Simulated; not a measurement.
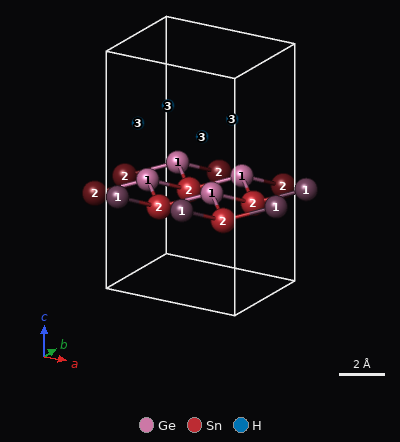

**Figure 1.** The structure as given in the input (ball-and-stick view of the 2 × 2 repeat of the cell, with the vacuum cut short, seen slightly off an axis; neighbours outside the cell are drawn fainter; atoms are numbered from 1 in the order of the input).

**Single-point calculation of SnGeH**

SnGeH (slab, 3 atoms in the cell), computed with DFT PBE+D3(BJ), scalar-relativistic, plane waves, PAW, PAW set soft_1, spin-polarised.

Figures and captions count atoms from 1; the log counts them from 0 in places.

### The program's output
```
Engine: dft, aarch64-unknown-linux-gnu
Pseudopotentials: kind: paw
Pseudopotential: Ge, paw, valence charge 14, recommended cutoff 420 eV (normal), [file]
Pseudopotential: Sn, paw, valence charge 14, recommended cutoff 420 eV (normal), [file]
Pseudopotential: H, paw, valence charge 1, recommended cutoff 420 eV (normal), [file]
Functional definition: PBE
  parameter kappa = 0.804
  parameter beta = 0.06672455060314922
  exchange = pbe_x(kappa = kappa, mu = beta*pi^2/3)
  correlation = pbe_c(beta = beta)
Crystal: 3 atoms, lattice volume = 296.289 Å³
Basis set: ecut = 420 eV, 5815 PW (Γ), exchange–correlation on 60×60×250 points (8 copies of the dense FFT grid, shifted against one another)
Bands: 19, of which v1, the nominal top of the filled ones, is band 15 counted from 1 (14 counted from 0)
Symmetry: 1 space group operations
k-points: 20 of 36 (time reversal used)
Non-local potential: Ge, projectors of the file, l = 0: 2, l = 1: 2, l = 2: 3, l = 3: 1
Non-local potential: Sn, projectors of the file, l = 0: 2, l = 1: 2, l = 2: 2, l = 3: 1
Non-local potential: H, projectors of the file, l = 0: 2, l = 1: 1
PAW form: soft (Blöchl's): semilocal exchange-correlation on the pseudo side does not see the compensation charge
PAW one-centre angular grid: Ge, 590 points (default); XC on 64 Gauss nodes
PAW one-centre angular grid: Sn, 590 points (default); XC on 64 Gauss nodes
PAW one-centre angular grid: H, 110 points (default); XC on 64 Gauss nodes
Starting moments: Σ|m| = 1 μB on 1 of 3 sites
Initial wavefunctions: pseudopotential atomic-orbital guess
Functional: x = pbe(κ = 0.804, μ = 0.2195149727645171), c = pbe(β = 0.06672455060314922)
iter 1 solved again at ethr=2.59e-3 eV; its pass at ethr=3.10e-3 eV (dr2=7.51e-1 eV) is discarded
SCF iter   1: F=—  HF=-10332.413731 eV  |F-HF|=—  |Δ(HF+E_count)|=         —  Δρ=6.62e-3 (↑6.62e-3 ↓5.91e-3)  dr2=7.64e-1  dr2_m=7.77e-3  M=1.000 μB ∫|m|=1.007 μB  β_m=1.00  ethr=2.59e-3  p=0.000 e·Å  D=1.88e-6 V/Å  ΔV_dip=-0.00 eV  dr2_dipole=2.44e-2  V_vac-E_F(+/−)=5.42/5.42 eV  ⟨swp⟩=1.0  Hψ=5618  notcnv=0
efield: sawtooth ramp at fractional position 0.8067 (placed from the atoms, in the widest stretch of the axis that holds none; the zero of the levels goes with the place), width 0.0400; the density the first Hamiltonian is built on has a dipole p = 0.000 e·Å; the dipole correction subtracts the counter field D = 1.88e-6 V/Å, which shifts the + side's vacuum level by -0.00 eV against the − side's; the planar-averaged density in the ramp window peaks in size at 1.2e-6 e/Å³
preconditioner: auto → Resta (q_TF=auto, 1.852 Å⁻¹)  ε∞=1.7  [insulator: Δε(μ)=0.223 eV  Ē_g=7.624 eV  σ=0.050 eV  W_gap=1.00  n_scr=40 (ndim 8)  ℏωp=6.5 eV  f_vac=0.644  D(μ)=0.01/eV (n_scr^D=0)  ε∞_Penn≈1.7  vacuum switching on, ρ_ref=4.2e-3 e/Å³]
spin=Collinear: Resta preconditioning applied to the charge; magnetization (m = ρ↑ − ρ↓) channel mixes plain (no charge-response kernel on spin).
SCF iter   2: F=—  HF=-10332.296457 eV  |F-HF|=—  |Δ(HF+E_count)|=   1.17e-1  Δρ=4.33e-3 (↑4.33e-3 ↓3.94e-3)  dr2=2.55e-1  dr2_m=2.43e-3  M=1.000 μB ∫|m|=1.013 μB  β_m=1.00  ethr=2.59e-3  p=-0.053 e·Å  D=-3.21e-2 V/Å  ΔV_dip=0.58 eV  dr2_dipole=2.05e-3  V_vac-E_F(+/−)=5.30/4.72 eV  ⟨swp⟩=3.0  Hψ=1238  notcnv=0  defer=3  κ⁻¹=1.0e0(r=1)
SCF iter   3: F=—  HF=-10332.256464 eV  |F-HF|=—  |Δ(HF+E_count)|=   4.00e-2  Δρ=2.74e-3 (↑2.74e-3 ↓2.47e-3)  dr2=9.00e-2  dr2_m=8.90e-4  M=1.000 μB ∫|m|=1.017 μB  β_m=1.00  ethr=8.79e-4  p=-0.035 e·Å  D=-2.13e-2 V/Å  ΔV_dip=0.39 eV  dr2_dipole=1.83e-5  V_vac-E_F(+/−)=4.95/4.57 eV  ⟨swp⟩=2.9  Hψ=1053  notcnv=0  defer=5  κ⁻¹=1.4e-1(r=2)
SCF iter   4: F=—  HF=-10332.241827 eV  |F-HF|=—  |Δ(HF+E_count)|=   1.46e-2  Δρ=7.07e-4 (↑7.07e-4 ↓6.63e-4)  dr2=4.99e-3  dr2_m=3.14e-5  M=0.998 μB ∫|m|=1.020 μB  β_m=1.00  ethr=3.10e-4  p=-0.027 e·Å  D=-1.63e-2 V/Å  ΔV_dip=0.30 eV  dr2_dipole=1.23e-4  V_vac-E_F(+/−)=4.56/4.26 eV  ⟨swp⟩=3.2  Hψ=1458  notcnv=0  defer=9  κ⁻¹=2.0e-3(r=3)
SCF iter   5: F=—  HF=-10332.243465 eV  |F-HF|=—  |Δ(HF+E_count)|=   1.64e-3  Δρ=2.41e-4 (↑2.41e-4 ↓2.30e-4)  dr2=1.13e-3  dr2_m=2.96e-6  M=0.999 μB ∫|m|=1.021 μB  β_m=1.00  ethr=1.72e-5  p=-0.036 e·Å  D=-2.19e-2 V/Å  ΔV_dip=0.40 eV  dr2_dipole=1.08e-4  V_vac-E_F(+/−)=4.59/4.19 eV  ⟨swp⟩=2.5  Hψ=1295  notcnv=0  defer=18  κ⁻¹=1.4e-4(r=4)
SCF iter   6: F=—  HF=-10332.244516 eV  |F-HF|=—  |Δ(HF+E_count)|=   1.05e-3  Δρ=1.29e-4 (↑1.29e-4 ↓1.24e-4)  dr2=3.29e-4  dr2_m=9.14e-7  M=0.999 μB ∫|m|=1.022 μB  β_m=1.20  ethr=3.89e-6  p=-0.031 e·Å  D=-1.89e-2 V/Å  ΔV_dip=0.34 eV  dr2_dipole=4.81e-5  V_vac-E_F(+/−)=4.53/4.19 eV  ⟨swp⟩=2.3  Hψ=1043  notcnv=0  defer=18
Mixer restart at iter 6: flushing history
spin-set hold released at iteration 6 (site moments contracting): the magnetisation degrees of freedom join the quasi-Newton model from the next iteration; the mixer history was flushed
SCF iter   7: F=—  HF=-10332.245150 eV  |F-HF|=—  |Δ(HF+E_count)|=   6.33e-4  Δρ=8.74e-5 (↑8.74e-5 ↓8.58e-5)  dr2=1.00e-4  dr2_m=9.26e-8  M=0.999 μB ∫|m|=1.022 μB  β_m=1.20  ethr=1.13e-6  p=-0.033 e·Å  D=-2.03e-2 V/Å  ΔV_dip=0.37 eV  dr2_dipole=4.03e-7  V_vac-E_F(+/−)=4.55/4.18 eV  ⟨swp⟩=2.0  Hψ=897  notcnv=0  defer=18  κ⁻¹=1.0e0(r=1)
density mixer auto → broyden: gapped, with many states about μ (density of states about μ 0.39 of a free-electron gas's, 40 screened modes)
SCF iter   8: F=—  HF=-10332.245538 eV  |F-HF|=—  |Δ(HF+E_count)|=   3.88e-4  Δρ=5.82e-5 (↑5.82e-5 ↓5.78e-5)  dr2=4.58e-5  dr2_m=2.78e-8  M=0.999 μB ∫|m|=1.022 μB  β_m=1.20  ethr=3.46e-7  p=-0.033 e·Å  D=-2.04e-2 V/Å  ΔV_dip=0.37 eV  dr2_dipole=2.26e-6  V_vac-E_F(+/−)=4.55/4.18 eV  ⟨swp⟩=1.5  Hψ=850  notcnv=0  defer=18  κ⁻¹=6.2e-2(r=2)
SCF iter   9: F=—  HF=-10332.245934 eV  |F-HF|=—  |Δ(HF+E_count)|=   3.96e-4  Δρ=1.19e-5 (↑1.19e-5 ↓1.16e-5)  dr2=3.13e-6  dr2_m=2.82e-8  M=0.999 μB ∫|m|=1.022 μB  β_m=1.20  ethr=1.58e-7  p=-0.035 e·Å  D=-2.13e-2 V/Å  ΔV_dip=0.39 eV  dr2_dipole=1.92e-8  V_vac-E_F(+/−)=4.56/4.18 eV  ⟨swp⟩=2.0  Hψ=1013  notcnv=0  defer=18  κ⁻¹=2.3e-3(r=3)
SCF iter  10: F=—  HF=-10332.245934 eV  |F-HF|=—  |Δ(HF+E_count)|=   3.12e-7  Δρ=7.19e-6 (↑7.16e-6 ↓7.19e-6)  dr2=7.93e-7  dr2_m=1.82e-8  M=0.999 μB ∫|m|=1.022 μB  β_m=1.20  ethr=1.08e-8  p=-0.035 e·Å  D=-2.14e-2 V/Å  ΔV_dip=0.39 eV  dr2_dipole=6.20e-8  V_vac-E_F(+/−)=4.57/4.18 eV  ⟨swp⟩=2.0  Hψ=894  notcnv=0  defer=18  κ⁻¹=1.1e-3(r=4)
SCF iter  11: F=—  HF=-10332.245937 eV  |F-HF|=—  |Δ(HF+E_count)|=   3.44e-6  Δρ=3.08e-6 (↑3.08e-6 ↓2.76e-6)  dr2=1.47e-7  dr2_m=2.38e-9  M=0.999 μB ∫|m|=1.022 μB  β_m=1.20  ethr=2.73e-9  p=-0.035 e·Å  D=-2.15e-2 V/Å  ΔV_dip=0.39 eV  dr2_dipole=1.76e-8  V_vac-E_F(+/−)=4.57/4.18 eV  ⟨swp⟩=2.0  Hψ=923  notcnv=0  defer=18  κ⁻¹=4.4e-4(r=5)
iter 12 met the thresholds in force, and the SCF goes on: an eigenvalue changes by 1.31 meV, over its tolerance of 0.50 meV (output.eigenvalues, Limitations)
SCF iter  12: F=-10332.245937 eV  HF=-10332.245937 eV  |F-HF|=3.90e-7  |Δ(HF+E_count)|=   1.04e-7  Δρ=1.84e-6 (↑1.80e-6 ↓1.84e-6)  dr2=4.47e-8  dr2_m=4.02e-10  M=0.999 μB ∫|m|=1.022 μB  β_m=1.20  ethr=3.45e-10  p=-0.035 e·Å  D=-2.16e-2 V/Å  ΔV_dip=0.39 eV  dr2_dipole=3.03e-11  V_vac-E_F(+/−)=4.57/4.18 eV  ⟨swp⟩=14.4  Hψ=5595  notcnv=0  κ⁻¹=8.2e-5(r=6)
SCF iter  13: F=-10332.245938 eV  HF=-10332.245937 eV  |F-HF|=4.14e-8  |Δ(HF+E_count)|=   3.86e-7  Δρ=5.19e-7 (↑5.19e-7 ↓5.01e-7)  dr2=2.91e-9  dr2_m=1.48e-10  M=0.999 μB ∫|m|=1.022 μB  ethr=1.54e-10  p=-0.035 e·Å  D=-2.16e-2 V/Å  ΔV_dip=0.39 eV  dr2_dipole=3.67e-10  V_vac-E_F(+/−)=4.57/4.18 eV  ⟨swp⟩=7.6  Hψ=4792  notcnv=0
SCF 1 converged in 13 iterations: F = -10332.245938 eV  dr2 = 2.91e-9
  greatest PAW one-centre occupation: 0.998 electrons in one spin orbital (limit 2), on the Ge atom at site 0 (counted from 0), in its partial waves of l = 2
```

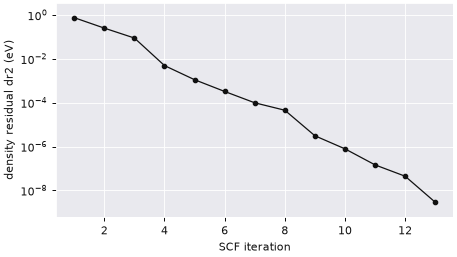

**Figure 2.** Convergence of the self-consistent field: density residual dr2 against the SCF iteration. The residual falls at every step.

```
WARN: The output density's exchange-correlation potential varies sharply where the density is thin. Do not read a vacuum level from v_tot or v_xc, or from such a field of the output density. On a cell that repeats whose density bears no net charge and no dipole along the vacuum's axis use v_es (v_loc + v_h of the components); under efield.dipole_correction with no amplitude use v_es + v_field, which holds any external_charges[].barrier, or the levels of the report's work_function block, which leave it out; under a non-zero efield.amplitude the vacuum is tilted and has no level; on a cell that repeats and bears such a dipole with no correction it is tilted too, and efield.dipole_correction with no amplitude gives each side of its ramp a level where efield: is served; in a cell that repeats whose density bears a net charge (total_charge, or a fill off its count) it is curved and has none; of a slab under crystal.periodic whose density bears no net charge use v_es, which has a level on each side, short of where the two are joined; of another it falls or rises all the way out and has none; of a slab beside external_charges read slab_vacuum_level instead, which it has where they leave it neutral. The grid or the basis barely resolves most such structure, and the values can differ between equally converged runs; as a rule a tighter scf.convergence.dr2_threshold does not remove it. Where the density itself ripples (under the LDA too) a higher basis.ecutwfc lessens it. The files hold the spikes' plane waves up to the density's cutoff. Files: v_tot_of_output_density and the like, and their columns of v_z.tsv (output.write_potential); v_xc_of_output_density and the like, and their columns of v_comp_z.tsv (output.write_potential_components). Measured: with its Gaussian average of σ = 0.25 Å subtracted twice, the exchange-correlation potential is over 0.1 eV at 1414 of the grid points where the equally averaged density (valence and model cores) is under 1e-3 e/Å³, and 2.71 eV at the most among them, at an averaged density of 9.7e-4 e/Å³. The input density's (outcome.potential() and, of a run that writes arrays, v_tot and v_xc) is over 0.1 eV, so measured, at 1391 points of its own thin density, 2.71 eV at the most. See output.write_potential in the manual, Limitations
this state was not tested for a lower state beside it, because the mixer in use, unlike msr1, does not test its closes by its own steps (another_mixer; see scf.mixing.algorithm and scf.lower_state_search)
SCF converged after 13 iterations
an eigenvalue changed by more than its tolerance at an iteration that met the thresholds in force, so the SCF went on 1 time: the last check found none over its tolerance
Magnetization: 0.9990 μB (14.9995 up, 14.0005 down)
Absolute magnetization: 1.0221 μB (∫|ρ↑−ρ↓|, with the PAW one-centre terms)
Spin contamination: 0.0064 ħ² per cell (⟨S²⟩ above its minimum at these occupations)
Per-site moments (μB) at R_I (Å): [(0.0035008976445483546, 1.0818041974185317), (0.006961627897573098, 1.0818041974185317), (0.9141902632756669, 1.4660169862723795)]
Free energy (F): -10332.245938 eV
Harris-Foulkes:  -10332.245937 eV  (|F-HF|=4.14e-8)
Internal energy: -10332.245835 eV  (E = F + TS)
E sigma→0 (E₀):  -10332.245886 eV
Entropy (-TS):   -0.000103 eV (-0.034 meV/atom)
Fermi energy:    -1.969592 eV
Dipole field:    D = -0.021560 V/Å  (p = -0.035302 e·Å, saw-weighted, corrected)
Work function:   Φ+ = 4.5677 eV   Φ− = 4.1759 eV
Levels:          The Fermi level and band energies are counted from a zero that moves with the ramp; work functions are not
--- Per-component energies (eV) ---
  E_band       = -550.285890
  E_kinetic    = 270.098839
  E_local      = -13718.150966  (includes V_loc(G=0)·N_el)
  E_nonlocal   = 360.846903
  E_hartree    = 6650.891150
  E_xc         = -203.704045
  E_vxc        = -152.933319  (∫ρ·V_xc dr)
  E_paw        = -6380.613117  (= ΣΔE_a)
  E_vpaw       = -611.034112  (= ΣTr[D̂ρ^β])
  E_aug_tail   = -0.000415  (compensation charges beyond the density's cutoff)
  E_efield     = 0.000381  (sawtooth field / dipole correction)
  E_vefield    = -0.893151  (∫n·V_field dr)
  E_ewald      = 2688.737110
  E_disp       = -0.351674  (pairwise vdW)
  E_smearing   = -0.000103  (= −TS)
  E_closure    = 0.000000  (closes the sum)
  Σ components = -10332.245938   (vs F -10332.245938, Δ=0.00e0)
--- Forces (eV/Å), atoms counted from 1 ---
  atom   1  Ge    -0.00294404    -0.00120238     0.04937043
  atom   2  Sn     0.00280093     0.00834602    -0.00001344
  atom   3  H      0.00014334    -0.00714567    -0.04937557
  max |Σ_I F_I| component: 1.86e-5 eV/Å
--- Band table (eV; the first three rows and the last of 40) ---
  k-point 0 ↑: bands = ["-26.2412", "-26.2264", "-26.2260", "-26.1829", "-26.1828", "-23.2883", "-23.2387", "-23.2385", "-23.1706", "-23.1704", "-12.2014", "-5.6279", "-4.9216", "-2.2439", "-2.2419", "-1.5144", "0.3701", "1.6712", "1.6727"]
  k-point 1 ↑: bands = ["-26.2416", "-26.2264", "-26.2259", "-26.1828", "-26.1827", "-23.2847", "-23.2413", "-23.2393", "-23.1712", "-23.1657", "-11.9368", "-5.8120", "-5.1816", "-3.5684", "-2.7127", "-0.1699", "0.3333", "1.7586", "2.4088"]
  k-point 2 ↑: bands = ["-26.2422", "-26.2265", "-26.2255", "-26.1828", "-26.1826", "-23.2772", "-23.2466", "-23.2407", "-23.1728", "-23.1559", "-11.1896", "-7.4370", "-5.0879", "-3.4585", "-3.3703", "-0.7149", "-0.0187", "2.4735", "3.0548"]
  k-point 19 ↓: bands = ["-26.2422", "-26.2259", "-26.2244", "-26.1811", "-26.1802", "-23.2700", "-23.2462", "-23.2381", "-23.1721", "-23.1494", "-10.4759", "-8.5766", "-3.6242", "-3.0669", "-1.3404", "-0.3491", "1.1403", "3.1878", "4.0325"]
--- Löwdin populations: 3 sites ---
  site symbol       q [e]    m [muB]
     0     Ge     14.2818    -0.0109
     1     Sn     13.6591     0.0233
     2      H      0.9982     0.9832
  spilling = 0.002102 (of n_electrons = 29.000000)
```

### File populations.tsv
```
# site	symbol	l	j	q_up	q_dn
# orbitals = lowdin
# n_electrons = 29.000000
# spilling = 0.002102
0	Ge	0_4S	-	0.787064	0.784333
0	Ge	1_4P	-	1.350890	1.364517
0	Ge	2_3D	-	4.997512	4.997492
1	Sn	0_5S	-	0.716101	0.713381
1	Sn	1_5P	-	1.130157	1.109505
1	Sn	2_4D	-	4.994940	4.994967
2	H	0_1S	-	0.990714	0.007471
```

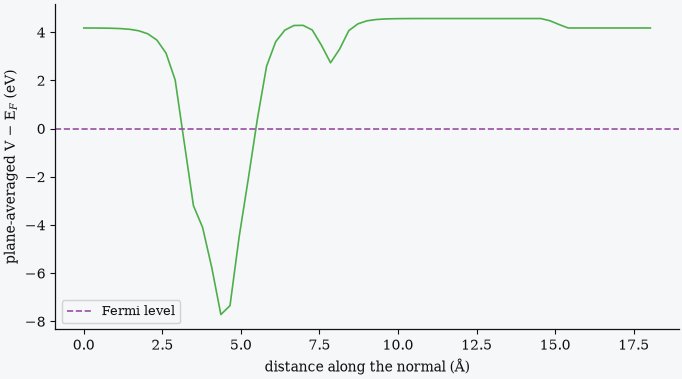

**Figure 3.** Plane average of the electrostatic potential energy of an electron across the cell, from the Fermi level. The vacuum level lies 4.57 eV above the Fermi level on the upper side and 4.18 eV on the lower.

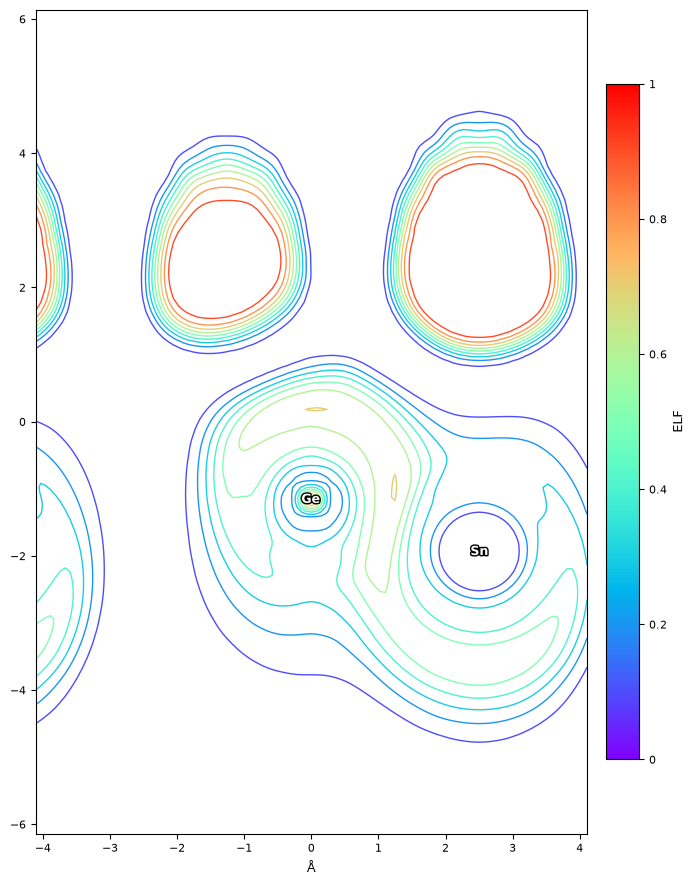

**Figure 4.** Electron localisation function on the (110) plane of the calculation cell, a cut from vacuum to vacuum. Atoms in the plane: Ge and Sn. Sn–Ge (2.62 Å): the ELF peaks at about 0.70 between the atoms. The strong features right at Ge lie inside the PAW spheres (semicore, d or f shells) and say nothing about bonding. Core electrons are frozen (PAW), so the fields are smoothed inside the atomic spheres.

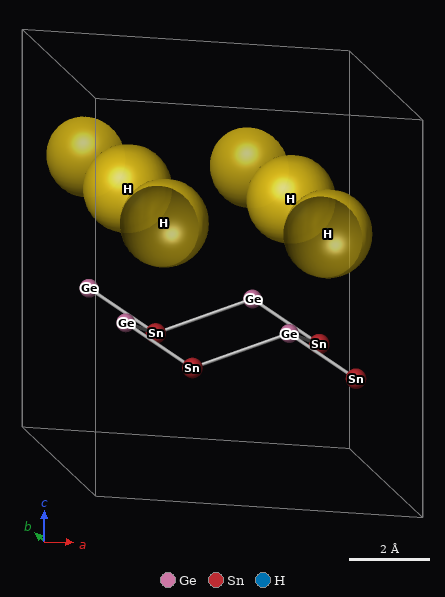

**Figure 5.** Isosurfaces of the magnetisation density (up minus down) at +0.03 (yellow) and −0.03 e/Å³ (cyan), seen slightly off an axis. Sticks mark near contacts. The spin density sits on H: +0.9 μB in one cell of 3 atoms: a single local moment. The cell of the calculation (3 atoms) carries 1.0 μB net. Only one sign reaches the isovalue.

This output came from the following input.

### The input
```yaml
crystal:
  lattice:
    - [4.3384064002, 0.0, 0.0]
    - [-2.1692032001, 3.7571701546, 0.0]
    - [0.0, 0.0, 18.1770937328]
  atoms:
    - { symbol: Ge, position: [0.3333333333, 0.6666666667, 0.2628084447] }
    - { symbol: Sn, position: [0.6666666667, 0.3333333333, 0.2200571807] }
    - { symbol: H, position: [0.4444444444, 1.1111111111, 0.4333527597], spin: 1.0 }
basis:
  ecutwfc: 420
kpoints:
  mp_grid: { grid: [6, 6, 1] }
hamiltonian:
  xc: pbe
  pseudopotentials: { kind: paw, paw: { folder: soft_1 } }
  dispersion: d3bj
scf:
  occupations: { method: gaussian, width: 0.05 }
output:
  forces: true
  eigenvalues: true
  populations: true
  write_density: true
  write_potential: true
  elf: true
  volumetric_format: npy
magnetization:
  spin_polarized: true
efield:
  axis: 3
  dipole_correction: true
  ramp_width: 0.04
```

Launch command:
```bash
dft run input.yaml --threads 1 --pin off --max-ram 3072MiB --backend cpu --events-out ev --progress --plain --runs-dir out
```

### Summary

| quantity | value |
| --- | --- |
| outcome | converged |
| electrons treated | 29 |
| free energy | −10332.2459 eV |
| work function, top face | 4.57 eV |
| work function, bottom face | 4.18 eV |
| Fermi energy | −1.970 eV |
| gap on the k-point mesh | 0.17 eV |
| net moment of the cell | 1.00 μB |
| integrated absolute moment | 1.02 μB |
| work function (upper face) | 4.57 eV |
| largest force (length of the vector) | 0.050 eV/Å |
| hardware | 1 thread of Arm Neoverse V1, 24 GiB of memory available, shared host |
| wall time | 41 s |
| peak memory | 0.53 GiB |

### Notes

Warnings of the run: the state was not tested for a lower one; the exchange-correlation potential is rough where the density is thin.
